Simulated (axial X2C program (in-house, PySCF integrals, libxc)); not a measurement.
# Relativistic diatomic calculation, with input and output: InNi

- system: InNi, single determinant with M_S = 1/2 and |Λ| = 2.
- method: HF, spin-free X2C-1e, In dyall-cv3z, Ni dyall-cv3z (cores contracted) (axial X2C program (in-house, PySCF integrals, libxc))

### Input file
```
{"zs": [49, 28], "q": 0, "bas": ["dyall-cv3z", "dyall-cv3z"], "levels": ["PBE0", "HF", "TPSSh"], "cc": true, "r0": 2.52, "thr": -1.0, "nmax": 90, "npts": 10, "nst": 2, "ntry": 6}
```

The line is the task of a batch: nuclear charges, charge, bases, the levels to run, a first guess of the distance and further settings. This report covers HF without spin-orbit coupling. The log is that of the reference distance 2.553 Å.

Hardware: 1 thread of Intel Xeon @ 2.60GHz (Ice Lake), 24 GiB of memory available, shared host.

Launched within a batch (the task file carries these settings):
```bash
python <driver script> task.json out
```

### The program's output
```
spin-free X2C-1e  HF
basis functions 234  fitting functions 1248  grid points 5801
iter        total energy     max residual
   1      -7397.355787698     3.25e-01
   2      -7397.399261976     3.09e-02
   3      -7397.400340136     9.74e-02
   4      -7397.407670114     1.01e-02
   5      -7397.407946090     2.11e-03
   6      -7397.408083401     2.97e-03
   7      -7397.408134010     1.69e-03
   8      -7397.408234673     1.49e-03
   9      -7397.408362262     3.48e-03
  10      -7397.408501181     4.35e-03
  11      -7397.408624732     2.71e-03
  12      -7397.408676300     5.10e-04
  13      -7397.408685506     4.85e-04
  14      -7397.408689481     3.48e-04
  15      -7397.408690301     5.99e-05
  16      -7397.408690420     2.70e-05
  17      -7397.408690431     1.52e-05
  18      -7397.408690434     5.48e-06
  19      -7397.408690434     4.06e-06
  20      -7397.408690435     2.52e-06
converged
one-electron -10776.85592240  Coulomb 3316.28580597  exact exchange -221.22209668  xc functional 0.00000000  nuclear repulsion 284.38352267
correlated 13  virtual 311  natural virtual 90  E(MP2) -0.499067197  MP2 remainder -0.046288775
iter   CCSD correlation   residual
   1     -0.384554549   2.86e-01
   2     -0.411985723   2.10e-01
   3     -0.420263268   7.24e-02
   4     -0.421539120   4.36e-02
   5     -0.421964518   2.21e-02
   6     -0.422931817   1.41e-02
   7     -0.423165815   6.18e-03
   8     -0.423028385   2.78e-03
   9     -0.423135492   1.66e-03
  10     -0.423111874   1.08e-03
  11     -0.423111064   7.22e-04
  12     -0.423120095   4.68e-04
  13     -0.423115450   2.79e-04
  14     -0.423113670   1.62e-04
  15     -0.423113780   1.02e-04
  16     -0.423112632   5.68e-05
  17     -0.423112650   3.79e-05
  18     -0.423112903   2.54e-05
  19     -0.423112512   1.63e-05
  20     -0.423112488   8.85e-06
  21     -0.423112607   5.89e-06
  22     -0.423112505   3.45e-06
  23     -0.423112519   2.25e-06
(T) -0.024098737127359132  T1 0.0758  D1 0.2026  max T2 0.127
```

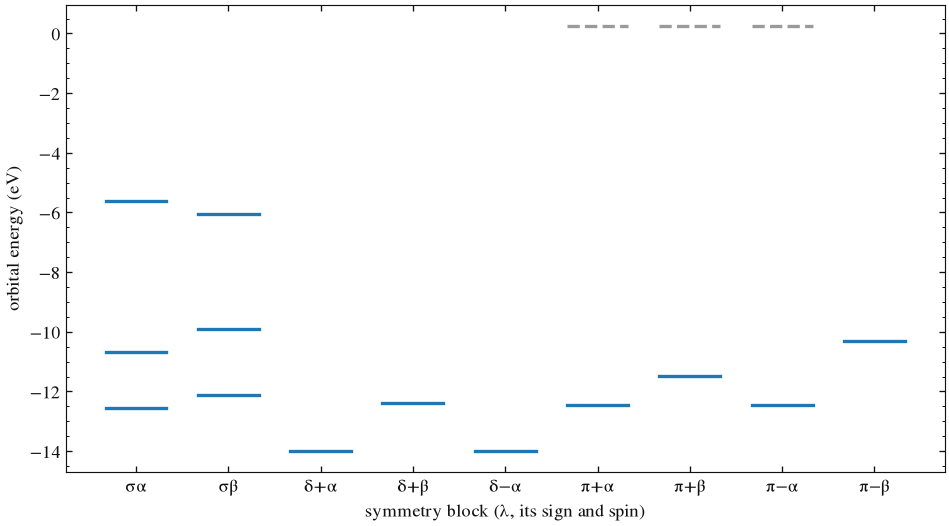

**Figure 1.** Orbital energies near the frontier at 2.55 Å, filled (solid) and empty (dashed); a label such as π−α means λ = −1 and α spin. The highest filled orbital (σα; 44 % Ni s, 41 % In p) lies at −5.61 eV, the lowest empty one (π+α; 64 % In p, 35 % Ni p) at 0.25 eV.

### Outcome

```
                    quantity                                        value
                     outcome  not converged in a step after the SCF shown
largest ⟨S²⟩ along the curve                                         1.01
                   wall time                                        4.2 s
                 peak memory                                     0.82 GiB
```

### What went wrong

The SCF whose log is shown converged, but a later step did not. The run therefore gave no full result. Hartree–Fock lacks correlation, so it usually binds too weakly. ⟨S²⟩ reaches 1.01 where a pure state of this multiplicity has 0.75, so the determinant is spin-contaminated.
